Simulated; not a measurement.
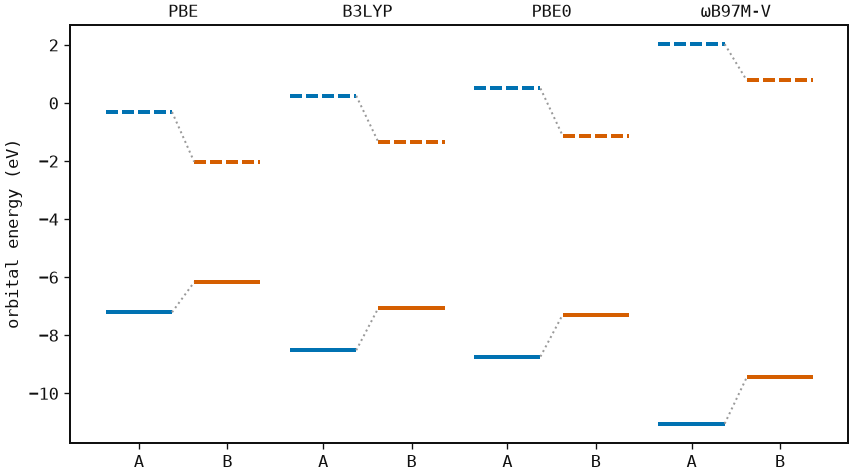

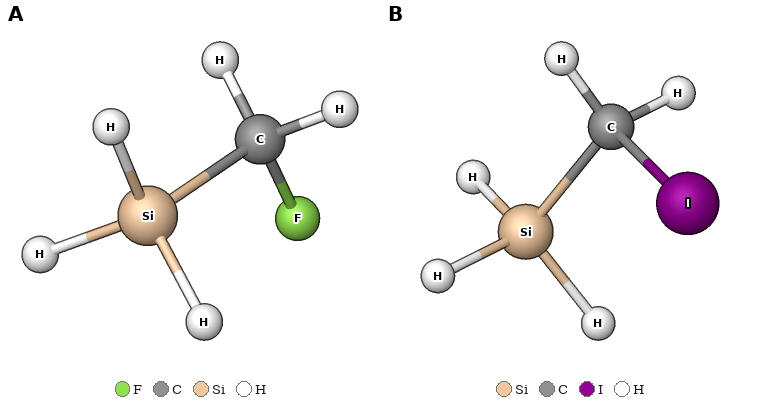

One change: A, CH₅FSi (SMILES FC[SiH3]), becomes B, CH₅ISi (SMILES [SiH3]CI). F on C is replaced by I. HOMO (solid) and LUMO (dashed) computed in def2-TZVPP at PBE0-D4/def2-TZVP geometries, both minima by their frequencies, gas phase. Empty levels above zero depend strongly on the basis.

Q: What does the change do to HOMO and LUMO?

A: PBE: the HOMO rises by 1.04 eV, the LUMO falls by 1.71 eV, and the separation goes from 6.90 to 4.15 eV. B3LYP: the HOMO rises by 1.45 eV, the LUMO falls by 1.60 eV, and the separation goes from 8.76 to 5.71 eV. PBE0: the HOMO rises by 1.44 eV, the LUMO falls by 1.62 eV, and the separation goes from 9.24 to 6.18 eV. ωB97M-V: the HOMO rises by 1.60 eV, the LUMO falls by 1.25 eV, and the separation goes from 13.08 to 10.22 eV.

Q: Do the functionals agree on the effect?

A: They agree on the direction for both levels; the HOMO shift lies between 1.04 and 1.60 eV and the LUMO shift between −1.71 and −1.25 eV, while the separations themselves differ by up to 6.2 eV between functionals.

Note: core potentials past krypton; spin-orbit coupling is left out, and with I it can shift these values.
